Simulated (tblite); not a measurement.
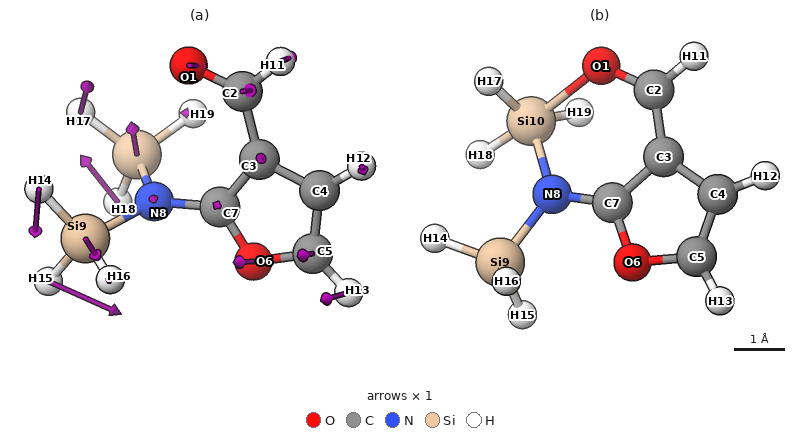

The structure of C5H9NO2Si2 before (left) and after (right) a relaxation, at one scale. The purple arrows give the displacements, at their true length.

The picture is a ball-and-stick view, seen from a free direction.

These are results of GFN2-xTB geometry optimisation, gas phase (tblite), not measurements. 

**Summarise the run.**

The energy falls by 88.4 kJ/mol in 140 geometry steps. The largest move after the best rigid fit is that of H15, 1.70 Å. By element the largest moves are H 1.70 Å, Si 0.99 Å, O 0.96 Å, C 0.77 Å, N 0.23 Å. Some distances before and after: O1–Si10 3.344 → 2.060 Å, C7–N8 1.416 → 1.306 Å, C2–C3 1.462 → 1.388 Å, C5–O6 1.309 → 1.375 Å. New bonds form: O1–Si10 (3.34 → 2.06 Å). Among the angles between lasting bonds that change: H17–Si10–H19 109.5° → 139.4°, H18–Si10–H19 112.7° → 95.9°, N8–Si10–H18 106.0° → 94.4°. Among other motions, torsion angles change about C7–N8 by about 55°, N8–Si9 by about 50°. Cost: 2.6 s on 1 thread of Arm Neoverse N1 (shared host).
